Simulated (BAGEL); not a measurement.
# HF/def2-SVPD (density fitting with qzvpp-jkfit) run of [SiPH4]− (SMILES [SiH2-]P)

What is the energy change on altering one bond length of [SiPH4]− at HF/def2-SVPD (density fitting with qzvpp-jkfit)? 

The calculation is run with BAGEL 1.2.2.

1 further run of the same task is left out (set aside as unsound or not needed).

**1. Starting point**

[SiPH4]− has 6 atoms, charge -1, and is taken as a singlet. As SMILES, `[SiH2-]P`. The coordinates come from a GFN2-xTB relaxation. This is one conformer, not always the lowest.

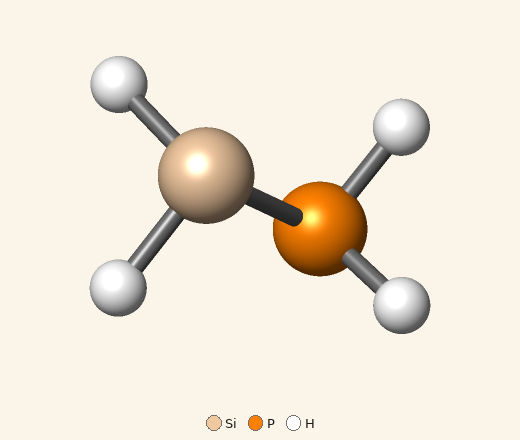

The structure, seen from a chosen angle (silicon light orange, phosphorus orange, hydrogen white).

**2. The energy at HF/def2-SVPD (density fitting with qzvpp-jkfit)**

job.json

```json
{ "bagel": [

{
  "title": "molecule",
  "basis": "def2-svpd.json",
  "df_basis": "qzvpp-jkfit",
  "angstrom": true,
  "geometry": [
    { "atom": "Si", "xyz": [    0.357650,   -1.019850,   -0.132620 ] },
    { "atom": "P", "xyz": [   -0.355230,    1.071380,    0.132600 ] },
    { "atom": "H", "xyz": [   -0.387090,   -1.600590,    1.036860 ] },
    { "atom": "H", "xyz": [   -0.642080,   -1.408110,   -1.185860 ] },
    { "atom": "H", "xyz": [    0.407400,    1.565440,   -0.899820 ] },
    { "atom": "H", "xyz": [    0.619350,    1.391730,    1.048840 ] }
  ]
},
{ "title": "hf", "charge": -1 },
{ "title": "print", "file": "orbitals.molden", "orbitals": true }

]}
```

The basis set def2-SVPD is read from a file made from the Basis Set Exchange's data (not shown).

On the command line:

```bash
$ BAGEL_NUM_THREADS=1 BAGEL job.json > job.out
```

What it wrote:

```text
* using 1 threads per process

  ===============================================================
  ===============================================================

  *** Geometry ***

  { "atom" : "Si", "xyz" : [      0.675861,     -1.927237,     -0.250615 ] },
  { "atom" : "P", "xyz" : [     -0.671287,      2.024615,      0.250578 ] },
  { "atom" : "H", "xyz" : [     -0.731494,     -3.024677,      1.959381 ] },
  { "atom" : "H", "xyz" : [     -1.213355,     -2.660942,     -2.240951 ] },
  { "atom" : "H", "xyz" : [      0.769874,      2.958253,     -1.700413 ] },
  { "atom" : "H", "xyz" : [      1.170402,      2.629989,      1.982020 ] },

  Number of auxiliary basis functions:      328

  Since a DF basis is specified, we compute 2- and 3-index integrals:
    o Being stored without compression. Storage requirement is 0.017 GB

  Number of basis functions:       80
  Number of electrons      :       33

    * METHOD: MOLECULE                             0.09

  *** RHF ***

  === Nuclear Repulsion ===
    83.5745440871

      * DIIS with orbital gradients will be used.

  === RHF iteration (def2-svpd.json) ===
      0       -631.72098545          0.00859095           0.03
      1       -631.76316227          0.00312632           0.03
      2       -631.76866410          0.00109259           0.03
      3       -631.76972673          0.00026807           0.03
      4       -631.76982579          0.00007696           0.03
      5       -631.76983692          0.00002389           0.03
      6       -631.76983808          0.00000882           0.02
      7       -631.76983822          0.00000218           0.03
      8       -631.76983822          0.00000050           0.03
      9       -631.76983822          0.00000019           0.02
     10       -631.76983822          0.00000005           0.02
     11       -631.76983822          0.00000002           0.03
     12       -631.76983822          0.00000001           0.02
    * SCF iteration converged.

    * Permanent dipole moment:
           (    0.331325,    -1.160097,    -0.141086) a.u.

    * METHOD: HF                                   0.41

    * METHOD: PRINT                                0.02

  ===============================================================
```

It took 0.64 s on 1 thread of Arm Neoverse V1, shared host.

**3. The distorted shape at the same level**

hf.json

```json
{ "bagel" : [

{
  "title" : "molecule",
  "basis" : "def2-svpd.json",
  "df_basis" : "qzvpp-jkfit",
  "angstrom" : true,
  "geometry" : [
    { "atom" : "Si", "xyz" : [       0.065287,      -1.115952,      -0.407482 ] },
    { "atom" : "P", "xyz" : [      -0.647593,       0.975278,      -0.142262 ] },
    { "atom" : "H", "xyz" : [      -0.679453,      -1.696692,       0.761998 ] },
    { "atom" : "H", "xyz" : [      -0.934443,      -1.504212,      -1.460722 ] },
    { "atom" : "H", "xyz" : [       0.115037,       1.469338,      -1.174682 ] },
    { "atom" : "H", "xyz" : [       0.619350,       1.391730,       1.048840 ] }
  ]
},

{ "title" : "hf", "charge" : -1 },

{ "title" : "print", "file" : "orbitals.molden", "orbitals" : true }

]}
```

The basis set def2-SVPD is read from a file made from the Basis Set Exchange's data (not shown).

On the command line:

```bash
$ BAGEL_NUM_THREADS=1 BAGEL hf.json > hf.out
```

What it wrote:

```text
* using 1 threads per process

  ===============================================================
  ===============================================================

  *** Geometry ***

  { "atom" : "Si", "xyz" : [      0.123375,     -2.108844,     -0.770029 ] },
  { "atom" : "P", "xyz" : [     -1.223773,      1.843008,     -0.268836 ] },
  { "atom" : "H", "xyz" : [     -1.283980,     -3.206283,      1.439968 ] },
  { "atom" : "H", "xyz" : [     -1.765841,     -2.842549,     -2.760365 ] },
  { "atom" : "H", "xyz" : [      0.217388,      2.776646,     -2.219827 ] },
  { "atom" : "H", "xyz" : [      1.170402,      2.629989,      1.982020 ] },

  Number of auxiliary basis functions:      328

  Since a DF basis is specified, we compute 2- and 3-index integrals:
    o Being stored without compression. Storage requirement is 0.017 GB

  Number of basis functions:       80
  Number of electrons      :       33

    * METHOD: MOLECULE                             0.09

  *** RHF ***

  === Nuclear Repulsion ===
    81.9478856580

      * DIIS with orbital gradients will be used.

  === RHF iteration (def2-svpd.json) ===
      0       -631.69132660          0.00850187           0.03
      1       -631.73342520          0.00309577           0.03
      2       -631.73888123          0.00109500           0.02
      3       -631.73999463          0.00027049           0.02
      4       -631.74010496          0.00009516           0.02
      5       -631.74012317          0.00003597           0.02
      6       -631.74012592          0.00001503           0.02
      7       -631.74012634          0.00000443           0.02
      8       -631.74012637          0.00000130           0.02
      9       -631.74012637          0.00000057           0.02
     10       -631.74012637          0.00000020           0.02
     11       -631.74012637          0.00000007           0.02
     12       -631.74012637          0.00000003           0.02
     13       -631.74012637          0.00000002           0.02
     14       -631.74012637          0.00000001           0.02
    * SCF iteration converged.

    * Permanent dipole moment:
           (    0.517245,    -1.008293,     0.108715) a.u.

    * METHOD: HF                                   0.46

    * METHOD: PRINT                                0.02

  ===============================================================
```

Run time: 0.68 s. Hardware: 1 thread of Arm Neoverse V1, shared host.

**4. Outcome**

Level: HF/def2-SVPD (density fitting with qzvpp-jkfit).

| quantity | value |
| --- | --- |
| first shape: total energy | -631.76984 Eh |
| first shape: HOMO energy | -1.61 eV |
| first shape: LUMO energy | 6.76 eV |
| first shape: HOMO–LUMO gap (to an unbound level, set by the basis) | 8.38 eV |
| distorted shape: total energy | -631.74013 Eh |
| distorted shape: HOMO energy | -1.71 eV |
| distorted shape: LUMO energy | 6.51 eV |
| distorted shape: HOMO–LUMO gap (to an unbound level, set by the basis) | 8.22 eV |
| energy change with the P2–H6 bond stretched from 1.375 to 1.788 Å | 0.809 eV |

What this shows: With the P2–H6 bond stretched from 1.375 to 1.788 Å the energy rises by 0.81 eV (18.6 kcal/mol). The first shape isn't relaxed at this level, so the change isn't measured from a minimum.
